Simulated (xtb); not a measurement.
## Geometry relaxation, with input and output: SiPH4 (part 1 of 2)

System: SiPH4, multiplicity 2.
Method: GFN2-xTB (xtb 6.7.1 later snapshot).

The geometry comes from this level: GFN2-xTB.

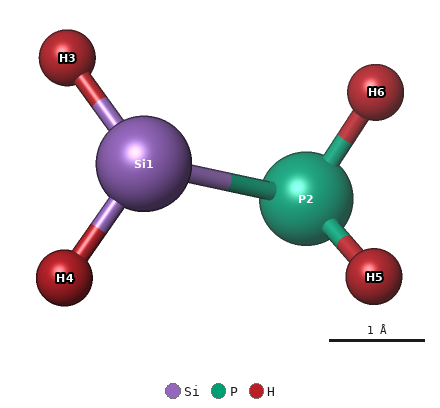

**Figure 1.** The input geometry (ball-and-stick view, seen at a tilt; atoms are numbered from 1 in the order of the input). Bond lengths as drawn: H–P 1.38 Å, H–Si 1.47 Å and P–Si 2.22 Å.

Input file (mol.xyz)
```
6
start
Si     0.12702000    -0.98612000    -0.10466000
P     -0.33867000     1.17000000     0.14222000
H     -0.30062000    -1.72470000     1.08792000
H     -0.57926000    -1.51431000    -1.27630000
H      0.43468000     1.61715000    -0.91530000
H      0.65685000     1.43798000     1.06613000
```

File .CHRG
```
0
```

File .UHF
```
1
```

Launched with:
```bash
xtb mol.xyz --opt vtight | tee out.txt
```

Log
```
* xtb version 6.7.1
   ID    Z sym.   atoms
    1   14 Si     1
    2   15 P      2
    3    1 H      3-6

           -------------------------------------------------
          |                Calculation Setup                |
           -------------------------------------------------

          program call               : xtb mol.xyz --opt vtight
          coordinate file            : mol.xyz
          omp threads                :                     1

           -------------------------------------------------
          |                 G F N 2 - x T B                 |
           -------------------------------------------------

      * Hamiltonian:
        H0-scaling (s, p, d)           1.850000    2.230000    2.230000
        zeta-weighting                 0.500000
      * Dispersion:
        s8                             2.700000
        a1                             0.520000
        a2                             5.000000
        s9                             5.000000
      * Repulsion:
        kExp                           1.500000    1.000000
        rExp                           1.000000
      * Coulomb:
        alpha                          2.000000
        third order                    shell-resolved
        anisotropic                    true
        a3                             3.000000
        a5                             4.000000
        cn-shift                       1.200000
        cn-exp                         4.000000
        max-rad                        5.000000

          ...................................................
          :                      SETUP                      :
          :.................................................:
          :  # basis functions                  24          :
          :  # atomic orbitals                  22          :
          :  # shells                           10          :
          :  # electrons                        13          :
          :  max. iterations                   250          :
          :  Hamiltonian                  GFN2-xTB          :
          :  restarted?                      false          :
          :  GBSA solvation                  false          :
          :  PC potential                    false          :
          :  electronic temp.          300.0000000     K    :
          :  accuracy                    1.0000000          :
          :  -> integral cutoff          0.2500000E+02      :
          :  -> integral neglect         0.1000000E-07      :
          :  -> SCF convergence          0.1000000E-05 Eh   :
          :  -> wf. convergence          0.1000000E-03 e    :
          :  Broyden damping             0.4000000          :
          :  net charge                          0          :
          :  unpaired electrons                  1          :
          ...................................................

 iter      E             dE          RMSdq      gap      omega  full diag
   1     -6.2267480 -0.622675E+01  0.866E+00    1.92       0.0  T
   2     -6.2700290 -0.432810E-01  0.293E+00    2.82       1.0  T
   3     -6.2712771 -0.124807E-02  0.230E+00    2.61       1.0  T
   4     -6.2717700 -0.492877E-03  0.822E-01    2.70       1.0  T
   5     -6.2716693  0.100656E-03  0.599E-01    2.69       1.0  T
   6     -6.2717973 -0.127975E-03  0.164E-01    2.75       1.0  T
   7     -6.2718168 -0.194626E-04  0.362E-02    2.74       1.1  T
   8     -6.2718174 -0.623281E-06  0.170E-02    2.74       2.4  T
   9     -6.2718174  0.290178E-07  0.904E-03    2.74       4.5  T
  10     -6.2718174 -0.368933E-07  0.111E-03    2.74      36.7  T
  11     -6.2718174 -0.113544E-09  0.458E-04    2.74      89.2  T
  12     -6.2718174 -0.456382E-10  0.144E-04    2.74     282.8  T

   *** convergence criteria satisfied after 12 iterations ***

         #    Occupation            Energy/Eh            Energy/eV
      -------------------------------------------------------------
         1        2.0000           -0.7147751             -19.4500
         2        2.0000           -0.6233211             -16.9614
         3        2.0000           -0.4701228             -12.7927
         4        2.0000           -0.4381500             -11.9227
         5        2.0000           -0.4377544             -11.9119
         6        2.0000           -0.3922574             -10.6739
         7        1.0000           -0.3104581              -8.4480 (HOMO)
         8                         -0.2096530              -5.7049 (LUMO)
         9                         -0.1983882              -5.3984
        10                         -0.1830170              -4.9801
        11                         -0.1549378              -4.2161
        12                         -0.1062354              -2.8908
       ...                                ...                  ...
        22                          0.9925901              27.0098
      -------------------------------------------------------------
                  HL-Gap            0.1008051 Eh            2.7430 eV
             Fermi-level           -0.3057067 Eh           -8.3187 eV

 SCC (total)                   0 d,  0 h,  0 min,  0.002 sec
 SCC setup                      ...        0 min,  0.000 sec (  2.087%)
 Dispersion                     ...        0 min,  0.000 sec (  0.902%)
 classical contributions        ...        0 min,  0.000 sec (  0.209%)
 integral evaluation            ...        0 min,  0.000 sec ( 13.828%)
 iterations                     ...        0 min,  0.001 sec ( 60.937%)
 molecular gradient             ...        0 min,  0.000 sec ( 19.176%)
 printout                       ...        0 min,  0.000 sec (  2.470%)

         :::::::::::::::::::::::::::::::::::::::::::::::::::::
         ::                     SUMMARY                     ::
         :::::::::::::::::::::::::::::::::::::::::::::::::::::
         :: total energy              -6.225425708171 Eh    ::
         :: gradient norm              0.000242495515 Eh/a0 ::
         :: HOMO-LUMO gap              2.743047464744 eV    ::
         ::.................................................::
         :: SCC energy                -6.271817094595 Eh    ::
         :: -> isotropic ES            0.010058702703 Eh    ::
         :: -> anisotropic ES         -0.003184825419 Eh    ::
         :: -> anisotropic XC          0.003256080384 Eh    ::
         :: -> dispersion             -0.003102408480 Eh    ::
         :: repulsion energy           0.046391386424 Eh    ::
         :: add. restraining           0.000000000000 Eh    ::
         :: total charge               0.000000000000 e     ::
         :::::::::::::::::::::::::::::::::::::::::::::::::::::

      -----------------------------------------------------------
     |                   =====================                   |
     |                        A N C O P T                        |
     |                   =====================                   |
     |               Approximate Normal Coordinate               |
     |                Rational Function Optimizer                |
      -----------------------------------------------------------

          ...................................................
          :                      SETUP                      :
          :.................................................:
          :   optimization level         verytight          :
          :   max. optcycles                   200          :
          :   ANC micro-cycles                  20          :
          :   degrees of freedom                12          :
          :.................................................:
          :   RF solver                   davidson          :
          :   write xtbopt.log                true          :
          :   linear?                        false          :
          :   energy convergence         0.1000000E-06 Eh   :
          :   grad. convergence          0.2000000E-03 Eh/α :
          :   maximum RF displ.          1.0000000          :
          :   Hlow (freq-cutoff)         0.1000000E-01      :
          :   Hmax (freq-cutoff)         5.0000000          :
          :   S6 in model hess.         20.0000000          :
          ...................................................

generating ANC from exact Hessian ...
Using Lindh-Hessian (1995)
 Shifting diagonal of input Hessian by    9.8369142809545517E-003
 Lowest  eigenvalues of input Hessian
    0.000000    0.000000    0.000000    0.000000    0.000000    0.000000
    0.010000    0.011947    0.013904    0.015038    0.015259    0.032589
    0.047324    0.149240    0.436457    0.574162    0.681750    0.698299
 Highest eigenvalues
    0.047324    0.149240    0.436457    0.574162    0.681750    0.698299

........................................................................
.............................. CYCLE    1 ..............................
........................................................................

 iter      E             dE          RMSdq      gap      omega  full diag
   1     -6.2718174 -0.627182E+01  0.767E-05    2.74       0.0  T
   2     -6.2718174 -0.229061E-11  0.302E-05    2.74    1353.7  T
   3     -6.2718174 -0.245137E-12  0.255E-05    2.74    1603.4  T
     SCC iter.                  ...        0 min,  0.000 sec
     gradient                   ...        0 min,  0.000 sec
 * total energy  :    -6.2254257 Eh     change       -0.8404832E-11 Eh
   gradient norm :     0.0002422 Eh/α   predicted     0.0000000E+00 (-100.00%)
   displ. norm   :     0.0077241 α      lambda       -0.6752853E-06
   maximum displ.:     0.0049191 α      in ANC's #3, #5, #6, ...

........................................................................
.............................. CYCLE    2 ..............................
........................................................................

 iter      E             dE          RMSdq      gap      omega  full diag
   1     -6.2717428 -0.627174E+01  0.321E-02    2.74       0.0  T
   2     -6.2717429 -0.544409E-07  0.200E-02    2.74       2.0  T
   3     -6.2717429 -0.988846E-08  0.585E-03    2.74       7.0  T
   4     -6.2717429 -0.289272E-08  0.243E-03    2.74      16.8  T
   5     -6.2717429 -0.581250E-09  0.182E-03    2.74      22.4  T
   6     -6.2717429 -0.431046E-09  0.360E-04    2.74     113.4  T
   7     -6.2717429 -0.116334E-10  0.137E-04    2.74     297.9  T
     SCC iter.                  ...        0 min,  0.001 sec
     gradient                   ...        0 min,  0.000 sec
 * total energy  :    -6.2254253 Eh     change        0.3994643E-06 Eh
   gradient norm :     0.0003479 Eh/α   predicted    -0.3363727E-06 (-184.21%)
   displ. norm   :     0.0057331 α      lambda       -0.8232145E-06
   maximum displ.:     0.0046646 α      in ANC's #3, #5, #4, ...

........................................................................
.............................. CYCLE    3 ..............................
........................................................................

 iter      E             dE          RMSdq      gap      omega  full diag
   1     -6.2717775 -0.627178E+01  0.232E-02    2.74       0.0  T
   2     -6.2717776 -0.281005E-07  0.143E-02    2.74       2.9  T
   3     -6.2717776 -0.443936E-08  0.414E-03    2.74       9.9  T
   4     -6.2717776 -0.141691E-08  0.170E-03    2.74      24.0  T
   5     -6.2717776 -0.279485E-09  0.121E-03    2.74      33.7  T
   6     -6.2717776 -0.190220E-09  0.244E-04    2.74     167.3  T
   7     -6.2717776 -0.452172E-11  0.836E-05    2.74     488.2  T
     SCC iter.                  ...        0 min,  0.001 sec
     gradient                   ...        0 min,  0.000 sec
 * total energy  :    -6.2254259 Eh     change       -0.5540308E-06 Eh
   gradient norm :     0.0001269 Eh/α   predicted    -0.4093637E-06 ( -26.11%)
   displ. norm   :     0.0032406 α      lambda       -0.1766064E-06
   maximum displ.:     0.0019755 α      in ANC's #5, #3, #8, ...

........................................................................
.............................. CYCLE    4 ..............................
........................................................................

 iter      E             dE          RMSdq      gap      omega  full diag
   1     -6.2718346 -0.627183E+01  0.761E-03    2.74       0.0  T
   2     -6.2718346 -0.477476E-08  0.432E-03    2.74       9.4  T
   3     -6.2718346 -0.795692E-09  0.108E-03    2.74      37.8  T
   4     -6.2718346 -0.120103E-09  0.325E-04    2.74     125.5  T
   5     -6.2718346 -0.414184E-10  0.244E-04    2.74     167.0  T
     SCC iter.                  ...        0 min,  0.000 sec
     gradient                   ...        0 min,  0.000 sec
 * total energy  :    -6.2254257 Eh     change        0.1372425E-06 Eh
   gradient norm :     0.0002975 Eh/α   predicted    -0.8967666E-07 (-165.34%)
   displ. norm   :     0.0019755 α      lambda       -0.2493729E-06
   maximum displ.:     0.0013394 α      in ANC's #5, #8, #3, ...

........................................................................
.............................. CYCLE    5 ..............................
........................................................................

 iter      E             dE          RMSdq      gap      omega  full diag
   1     -6.2717939 -0.627179E+01  0.456E-03    2.74       0.0  T
   2     -6.2717939 -0.188791E-08  0.259E-03    2.74      15.7  T
   3     -6.2717939 -0.323288E-09  0.756E-04    2.74      54.0  T
   4     -6.2717939 -0.679936E-10  0.276E-04    2.74     148.0  T
     SCC iter.                  ...        0 min,  0.000 sec
     gradient                   ...        0 min,  0.000 sec
 * total energy  :    -6.2254259 Eh     change       -0.1903353E-06 Eh
   gradient norm :     0.0000130 Eh/α   predicted    -0.1261332E-06 ( -33.73%)
   displ. norm   :     0.0011952 α      lambda       -0.7699800E-08
   maximum displ.:     0.0008413 α      in ANC's #1, #4, #2, ...
```

The xtb run behind this (6 atoms in its input) took 0.03 s (wall time) on one thread of Arm Neoverse V2. The host was shared with other jobs.
